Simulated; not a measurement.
# Al2SbP: single-point calculation

Al2SbP (P-4m2, 4 atoms in the cell), computed with DFT, HSE06, plane waves, PAW, no spin polarisation (unnamed code).

The structure was built on a prototype by a generator; it need not be a known phase. The geometry comes from this level: r2SCAN.

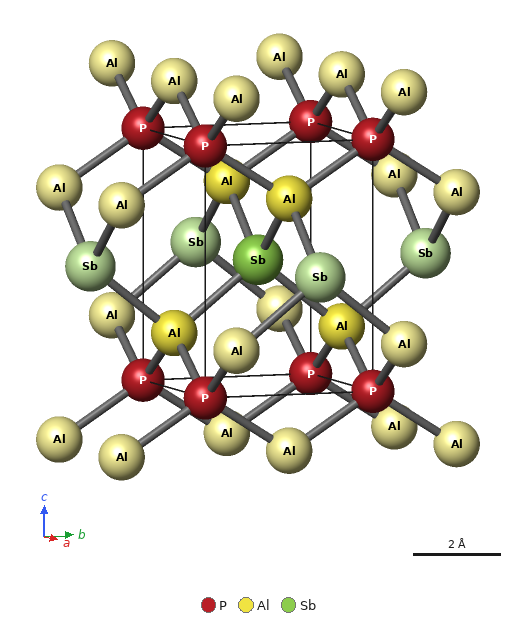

Fig. 1: The structure (ball-and-stick view of the cell of the calculation, seen slightly off an axis; neighbours outside the cell are drawn fainter). An atom can appear more than once, as a periodic image. Near neighbours in the periodic cell (some may lie outside the picture): P has 4 Al at 2.43 Å; Al has 2 P at 2.43 Å and 2 Sb at 2.62 Å; Sb has 4 Al at 2.62 Å.

**The input**
```yaml
crystal:
  lattice:
    - [4.1137897787, 0.0, 0.0]
    - [0.0, 4.1137897787, 0.0]
    - [0.0, 0.0, 5.832621801]
  atoms:
    - { symbol: P, position: [0.0, 0.0, 0.0] }
    - { symbol: Al, position: [0.0, 0.5, 0.7775894587] }
    - { symbol: Sb, position: [0.5, 0.5, 0.5] }
    - { symbol: Al, position: [0.5, 0.0, 0.2224105413] }
kpoints:
  mp_grid: { grid: [4, 4, 4] }
  band_path:
    path:
      - [0.0, 0.0, 0.0]
      - [0.0, 0.5, 0.0]
      - [0.5, 0.5, 0.0]
      - [0.0, 0.0, 0.5]
      - [0.0, 0.5, 0.5]
      - [0.5, 0.5, 0.5]
    npoints: 1
hamiltonian:
  xc: hse06
scf:
  occupations: { method: fixed }
  n_extra_bands: 5
output:
  forces: true
  stress: true
  eigenvalues: true
```

Command:
```bash
dft run input.yaml --threads 4 --pin off --max-ram 3686MiB --backend cpu --events-out ev --progress --plain --runs-dir out
```

**Output**
```
Warning: output.stress: scf.convergence.dr2_threshold = 1e-7 eV (the SCF's general default) is looser than the 4e-10 eV advised for a printed stress (1e-10 eV for each atom of the cell: 4). What an SCF threshold leaves in a stress goes as its square root, and in the free energy as the threshold itself, and one threshold admits the most on a small cell: of the crystals measured, under no hybrid functional and no lock of the moments, on runs that ended without the residual-converged pass, on stresses that held no estimate of that error, the worst erred by over 100 MPa in a component at 1e-7 eV an atom and by under 5 at 1e-10. Set scf.convergence.dr2_threshold to 4e-10 eV or tighter. The threshold is an SCF's pass mark: one that does not reach it within its budget of iterations ends unconverged, or closes short of it on a stop that the run arms, and scf.convergence.dr2_threshold's page says what that costs each kind of run
Warning: output.stress: scf.exx.energy_threshold = 1e-6 eV is looser than the 4e-8 eV advised for a stress under a hybrid functional (1e-8 eV for each atom of the cell: 4). Every SCF of the exchange loop can meet its threshold on dr2 while the loop round them stops early: no threshold on dr2 bounds what that leaves in the stress. Set scf.exx.energy_threshold to 4e-8 eV or tighter. The threshold is the loop's pass mark: a loop that does not reach it within its budget of cycles ends unconverged, and scf.exx.energy_threshold's page has the law
scf.n_extra_bands = 5 over 13 filled bands (N_el = 26.0): the run solves 18 bands
Engine: dft, aarch64-unknown-linux-gnu
Pseudopotentials: kind: paw
Pseudopotential: P, paw, valence charge 5, recommended cutoff 420 eV (normal), P.paw
Pseudopotential: Al, paw, valence charge 3, recommended cutoff 420 eV (normal), Al.paw
Pseudopotential: Sb, paw, valence charge 15, recommended cutoff 420 eV (normal), Sb.paw
Functional definition: HSE06
  parameter a = 0.25
  parameter omega = 0.11/bohr
  exchange = pbe_x - a*pbe_x_sr(omega) + a*exact_x_sr(omega)
  correlation = pbe_c
davidson cushion auto → on  (no smearing: the cushion is to keep the highest requested band from converging to the state above it; pin scf.eigensolver.cushion to override)
Crystal: 4 atoms, lattice volume = 98.707 Å³
Basis set: ecut = 420 eV, 1923 PW (Γ), exchange–correlation on 60×60×80 points (8 copies of the dense FFT grid, shifted against one another)
Bands: 18, of which v1, the nominal top of the filled ones, is band 13 counted from 1 (12 counted from 0)
Symmetry: 8 space group operations
Space group: P-4m2 (ITA 115), of the structure as read, at distance tolerance 4.6e-5 Å
k-points: 18 of 64 (time reversal used)
Non-local potential: P, projectors of the file, l = 0: 2, l = 1: 2, l = 2: 2
Non-local potential: Al, projectors of the file, l = 0: 2, l = 1: 2, l = 2: 1
Non-local potential: Sb, projectors of the file, l = 0: 2, l = 1: 2, l = 2: 2, l = 3: 2
PAW form: soft (Blöchl's): semilocal exchange-correlation on the pseudo side does not see the compensation charge
PAW frozen core: P, regenerated for the run's functional, and the local potential with it (the file was generated under x = pbe(κ = 0.804, μ = 0.2195149727645171), c = pbe(β = 0.06672455060314922))
PAW frozen core: Al, regenerated for the run's functional, and the local potential with it (the file was generated under x = pbe(κ = 0.804, μ = 0.2195149727645171), c = pbe(β = 0.06672455060314922))
PAW frozen core: Sb, regenerated for the run's functional, and the local potential with it (the file was generated under x = pbe(κ = 0.804, μ = 0.2195149727645171), c = pbe(β = 0.06672455060314922))
PAW one-centre angular grid: P, 110 points (default); XC on 64 Gauss nodes
PAW one-centre angular grid: Al, 110 points (default); XC on 64 Gauss nodes
PAW one-centre angular grid: Sb, 590 points (default); XC on 64 Gauss nodes
Initial density: superposition of atomic densities (neutral atoms: chi_scale 0, normalization atom), corrected by the library's trained network
Initial wavefunctions: pseudopotential atomic-orbital guess
Functional: x = pbe(κ = 0.804, μ = 0.2195149727645171), c = pbe(β = 0.06672455060314922), warm-up for x = pbe(κ = 0.804, μ = 0.2195149727645171) + 0.25 (exact − pbe) at short range (hse, ω = 0.20786987370883472 Å⁻¹), c = pbe(β = 0.06672455060314922); HSE06 as pw.x's `hse` composes it (authors' and Libxc's form: `xc: wpbeh`)
SCF iter   1: F=—  HF=-8316.390539 eV  |F-HF|=—  |Δ(HF+E_count)|=         —  Δρ=1.85e-3  dr2=8.35e-3  ethr=1.77e-3  ⟨swp⟩=9.3  Hψ=1737  notcnv=0
preconditioner: auto → none  [insulator: Δε(μ)=0.677 eV  Ē_g=8.146 eV  n_scr=20 (ndim 8)  ℏωp=15.0 eV  f_vac=0.001]
SCF iter   2: F=—  HF=-8316.389925 eV  |F-HF|=—  |Δ(HF+E_count)|=   6.13e-4  Δρ=8.96e-4  dr2=1.65e-3  ethr=3.21e-5  ⟨swp⟩=4.8  Hψ=1073  notcnv=0  defer=2
iter 3 solved again at ethr=5.01e-7 eV; its pass at ethr=6.34e-6 eV (dr2=1.30e-4 eV) is discarded
SCF iter   3: F=—  HF=-8316.389626 eV  |F-HF|=—  |Δ(HF+E_count)|=   2.99e-4  Δρ=3.85e-4  dr2=1.28e-4  ethr=5.01e-7  ⟨swp⟩=3.4  Hψ=1634  notcnv=0  defer=3
SCF iter   4: F=-8316.389717 eV  HF=-8316.389712 eV  |F-HF|=4.96e-6  |Δ(HF+E_count)|=   8.60e-5  Δρ=8.77e-5  dr2=8.00e-6  ethr=4.92e-7  ⟨swp⟩=3.2  Hψ=848  notcnv=0  defer=1
SCF 1 stopped early in 4 iterations: F = -8316.389717 eV  dr2 = 8.00e-6
  greatest PAW one-centre occupation: 0.995 electrons in one spin orbital (limit 2), on the Sb atom at site 2 (counted from 0), in its partial waves of l = 2
Initial density: handed on by an earlier stage of this run
Initial wavefunctions: those handed on with the density
Functional: x = pbe(κ = 0.804, μ = 0.2195149727645171) + 0.25 (exact − pbe) at short range (hse, ω = 0.20786987370883472 Å⁻¹), c = pbe(β = 0.06672455060314922); HSE06 as pw.x's `hse` composes it (authors' and Libxc's form: `xc: wpbeh`)
Exchange kernel: α = 0.2500, screened, ω = 0.2079 Å⁻¹, Wigner–Seitz truncation, v(0) = 1040.3125 eV·Å³, q-mesh 4×4×4, nearest image of the exchange supercell L = 16.46 Å, pair-density grid 20×20×27, without the augmentation charges, whose exchange is taken in its separable form by FFT convolution over the k-point mesh (sized by the pseudopotential files, 30×30×40 at the most), smooth part of the exact exchange by density-matrix convolution
Frozen-core exchange: fock
SCF iter   1: F=—  HF=-8322.220407 eV  |F-HF|=—  |Δ(HF+E_count)|=         —  Δρ=3.01e-3  dr2=8.41e-3  ethr=3.08e-7  ⟨swp⟩=9.9  Hψ=2122  notcnv=0
preconditioner: auto → none  [insulator: Δε(μ)=1.255 eV  Ē_g=9.375 eV  n_scr=20 (ndim 8)  ℏωp=15.0 eV  f_vac=0.000]
SCF iter   2: F=—  HF=-8322.217374 eV  |F-HF|=—  |Δ(HF+E_count)|=   3.03e-3  Δρ=1.25e-3  dr2=1.55e-3  ethr=3.08e-7  ⟨swp⟩=5.5  Hψ=1480  notcnv=0  defer=1
SCF iter   3: F=—  HF=-8322.223032 eV  |F-HF|=—  |Δ(HF+E_count)|=   5.66e-3  Δρ=8.08e-4  dr2=4.48e-4  ethr=3.08e-7  ⟨swp⟩=5.2  Hψ=1419  notcnv=0  defer=1
SCF iter   4: F=—  HF=-8322.222906 eV  |F-HF|=—  |Δ(HF+E_count)|=   1.26e-4  Δρ=1.81e-4  dr2=3.36e-5  ethr=3.08e-7  ⟨swp⟩=3.9  Hψ=997  notcnv=0
SCF iter   5: F=—  HF=-8322.223028 eV  |F-HF|=—  |Δ(HF+E_count)|=   1.22e-4  Δρ=6.80e-5  dr2=5.95e-6  ethr=7.86e-8  ⟨swp⟩=4.6  Hψ=1055  notcnv=0  defer=1
SCF iter   6: F=-8322.223025 eV  HF=-8322.223026 eV  |F-HF|=7.18e-7  |Δ(HF+E_count)|=   1.48e-6  Δρ=1.28e-5  dr2=8.44e-7  ethr=2.09e-8  ⟨swp⟩=3.2  Hψ=857  notcnv=0
SCF 2 stopped early in 6 iterations: F = -8322.223025 eV  dr2 = 8.44e-7
  Residual-converged pass: ⟨swp⟩=4.1  Hψ=989  notcnv=0  max |occ|·‖R‖ = 6.6e-6 eV (tolerance 6.7e-6 eV)  dr2=8.67e-7  dr2_onsite=3.31e-8  max |Δocc| = 0.0e0
hybrid outer 1: dexx = +6.848e-3 eV, tail = 2.06e-5 eV
Exchange kernel: α = 0.2500, screened, ω = 0.2079 Å⁻¹, Wigner–Seitz truncation, v(0) = 1040.3125 eV·Å³, q-mesh 4×4×4, nearest image of the exchange supercell L = 16.46 Å, pair-density grid 20×20×27, without the augmentation charges, whose exchange is taken in its separable form by FFT convolution over the k-point mesh (sized by the pseudopotential files, 30×30×40 at the most), smooth part of the exact exchange by density-matrix convolution
Frozen-core exchange: fock
SCF iter   1: F=—  HF=-8322.222992 eV  |F-HF|=—  |Δ(HF+E_count)|=         —  Δρ=1.96e-5  dr2=9.14e-7  ethr=3.96e-7  ⟨swp⟩=3.0  Hψ=759  notcnv=0
preconditioner: auto → none  [insulator: Δε(μ)=1.262 eV  Ē_g=9.378 eV  n_scr=20 (ndim 8)  ℏωp=15.0 eV  f_vac=0.000]
SCF iter   2: F=—  HF=-8322.222992 eV  |F-HF|=—  |Δ(HF+E_count)|=   6.43e-8  Δρ=8.45e-6  dr2=9.38e-8  ethr=2.91e-9  ⟨swp⟩=4.5  Hψ=1082  notcnv=0  defer=1
SCF iter   3: F=—  HF=-8322.222993 eV  |F-HF|=—  |Δ(HF+E_count)|=   2.39e-7  Δρ=2.28e-6  dr2=9.61e-9  ethr=2.37e-10  ⟨swp⟩=5.1  Hψ=1038  notcnv=0  defer=2
SCF iter   4: F=-8322.222993 eV  HF=-8322.222993 eV  |F-HF|=7.33e-10  |Δ(HF+E_count)|=   3.42e-9  Δρ=7.98e-7  dr2=1.36e-9  ethr=3.07e-11  ⟨swp⟩=3.4  Hψ=1030  notcnv=0
SCF 3 converged in 4 iterations: F = -8322.222993 eV  dr2 = 1.36e-9
  Residual-converged pass: ⟨swp⟩=3.1  Hψ=804  notcnv=0  max |occ|·‖R‖ = 6.0e-7 eV (tolerance 6.3e-7 eV)  dr2=1.37e-9  dr2_onsite=2.77e-11  max |Δocc| = 0.0e0
```

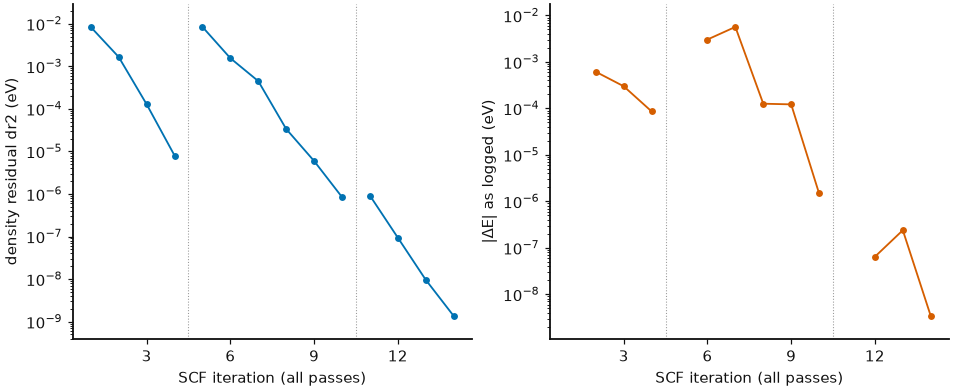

Fig. 2: Convergence of the self-consistent field: density residual dr2 and size of the energy change against the SCF iteration. The run starts with a semilocal functional; after that each stretch between dotted lines is one SCF of the hybrid functional between two exact rebuilds of the exchange operator by the outer loop. Early passes are stopped at a loose threshold. The passes take 4, 6 and 4 iterations.

```
hybrid outer 2: dexx = +2.815e-7 eV, tail = 5.58e-9 eV, Δε = 1.19e-3 eV (about 3.25e-5 eV left of the loop's levels), ΔF = 9.20e-4 eV/Å (tail 2.18e-4)
NSCF: frozen V_eff on 6 k-points
hybrid SCF converged: 2 outer / 10 inner (+4 warm-up), last move |dexx| = 2.82e-7 eV, tail = 5.58e-9 eV
Stability not checked: this state was not tested for a lower state beside it, because the functional holds exact exchange (a hybrid, or Hartree-Fock), whose exchange loop this test does not read (fock_operator; see scf.lower_state_search)
Free energy (F): -8322.222993 eV
Frozen-core exchange: fock
Harris-Foulkes:  -8322.222993 eV  (|F-HF|=7.33e-10)
Internal energy: -8322.222993 eV  (E = F + TS)
E sigma→0 (E₀):  -8322.222993 eV
Fermi energy:    5.586029 eV
--- Per-component energies (eV) ---
  E_band       = -237.433698
  E_kinetic    = 323.121592
  E_local      = -2158.501325  (includes V_loc(G=0)·N_el)
  E_nonlocal   = 416.846184
  E_hartree    = 975.084949
  E_xc         = -225.993672
  E_vxc        = -174.204343  (∫ρ·V_xc dr)
  E_exx        = -56.002424  (= α·E_x^exact, valence–valence)
  E_paw        = -6084.842409  (= ΣΔE_a)
  E_vpaw       = -482.862101  (= ΣTr[D̂ρ^β])
  E_aug_tail   = -0.000003  (compensation charges beyond the density's cutoff)
  E_ewald      = -1511.795847
  E_core_change = -0.140038  (= ΣΔE_core)
  E_smearing   = -0.000000  (= −TS)
  E_closure    = -0.000000  (closes the sum)
  Σ components = -8322.222993   (vs F -8322.222993, Δ=0.00e0)
--- Forces (eV/Å), atoms counted from 1 ---
  atom   1  P      0.00000000     0.00000000     0.00000000
  atom   2  Al    -0.00000000     0.00000000    -0.01299535
  atom   3  Sb     0.00000000     0.00000000     0.00000000
  atom   4  Al    -0.00000000     0.00000000     0.01299535
  max |Σ_I F_I| component: 2.08e-17 eV/Å
--- Stress (GPa, compression-positive) ---
        0.083924       0.000000      -0.000000
        0.000000       0.083924       0.000000
       -0.000000       0.000000      -0.515756
  P = ⅓ Tr σ = -0.1160 GPa (-1.160 kbar)
--- Band table (eV; the first three rows and the last of 18) ---
  k-point 0: bands = ["-24.4950", "-24.4950", "-24.4809", "-24.4778", "-24.4487", "-7.0878", "-4.4358", "-0.6200", "2.6508", "2.6508", "5.2545", "5.5860", "5.5860", "6.8470", "7.7390", "8.9349", "9.9058", "9.9058"]
  k-point 1: bands = ["-24.4950", "-24.4950", "-24.4809", "-24.4777", "-24.4487", "-6.9084", "-4.9463", "0.2280", "2.8046", "2.8046", "3.9505", "5.1241", "5.1241", "7.3354", "8.0892", "9.4493", "10.0205", "10.7471"]
  k-point 2: bands = ["-24.4951", "-24.4951", "-24.4809", "-24.4777", "-24.4487", "-6.6351", "-5.4794", "1.8322", "2.1441", "3.0103", "3.0103", "4.6687", "4.6687", "7.9466", "8.0585", "9.7178", "10.0132", "12.3258"]
  k-point 17: bands = ["-24.4976", "-24.4976", "-24.4729", "-24.4660", "-24.4529", "-5.3615", "-3.6318", "-0.3818", "-0.3818", "1.9917", "1.9917", "2.2418", "2.3465", "10.1074", "10.2046", "11.1760", "11.1760", "11.4001"]
```

**File bands.tsv**
```
# k_distance	band_0	band_1	band_2	band_3	band_4	band_5	band_6	band_7	band_8	band_9	band_10	band_11	band_12	band_13	band_14	band_15	band_16	band_17
# fermi_ev = 5.586029
# lock_threshold_ev = 1e-6
# [0, 0, 0] at k_distance = 0.000000
# [0, 0.5, 0] at k_distance = 0.763674
# [0.5, 0.5, 0] at k_distance = 1.527347
# [0, 0, 0.5] at k_distance = 2.734207
# [0, 0.5, 0.5] at k_distance = 3.497881
# [0.5, 0.5, 0.5] at k_distance = 4.261554
# levels_relative_to = fermi_ev
# free_energy_ev = -8322.222993
# largest_residual_norms_ev = 8.977e-5 8.918e-5 4.082e-4 9.323e-5 6.994e-5 2.332e-4 5.385e-4 5.524e-4 5.863e-4 5.919e-4 7.426e-4 7.451e-4 9.831e-4 7.479e-4 1.166e-3 1.492e-3 1.474e-3 2.501e-3
0.000000	-30.081062	-30.081062	-30.066934	-30.063794	-30.034698	-12.673867	-10.021796	-6.206059	-2.935195	-2.935195	-0.331487	0.000000	0.000000	1.260942	2.153004	3.348830	4.319798	4.319798
0.763674	-30.083853	-30.080912	-30.064495	-30.056359	-30.036725	-11.615661	-10.331446	-5.287963	-4.977389	-3.314436	-3.307001	-2.172478	-0.407252	2.980771	4.038085	5.553606	5.847978	5.914318
1.527347	-30.083685	-30.083685	-30.059010	-30.052036	-30.038978	-10.969650	-9.297301	-6.284183	-6.284183	-2.935147	-2.606417	-2.606417	-2.293490	1.268680	2.122876	2.280171	2.280171	9.759757
2.734207	-30.081095	-30.081095	-30.066950	-30.063708	-30.034704	-12.221147	-11.065438	-3.753831	-3.441882	-2.575732	-2.575732	-0.917316	-0.917316	2.360612	2.472468	4.131799	4.427196	6.739748
3.497881	-30.083868	-30.080924	-30.064433	-30.056335	-30.036708	-11.546028	-10.143876	-6.560877	-6.018128	-2.139141	-1.273025	-1.157342	-0.254830	1.891019	2.880385	4.439612	4.491741	5.036496
4.261554	-30.083671	-30.083671	-30.058880	-30.052006	-30.038962	-10.947502	-9.217847	-5.967863	-5.967863	-3.594371	-3.594371	-3.344199	-3.239562	4.521394	4.618571	5.589979	5.589979	5.814042
```

**Results in brief**

```csv
quantity,value
outcome,converged
space group (tolerance 0.01 Å),P-4m2 (115)
electrons treated,26
free energy,−8322.2230 eV
Fermi energy,5.586 eV
gap on the k-point mesh,1.26 eV
pressure,−0.12 GPa
largest force (length of the vector),0.013 eV/Å
hardware,"4 threads of Arm Neoverse V1, 24 GiB of memory available, shared host"
wall time,38 s (CPU time 2.3 min)
peak memory,1.7 GiB
```

The program warns: the exchange loop's threshold is looser than advised for the stress; the SCF threshold is looser than advised for the printed stress.
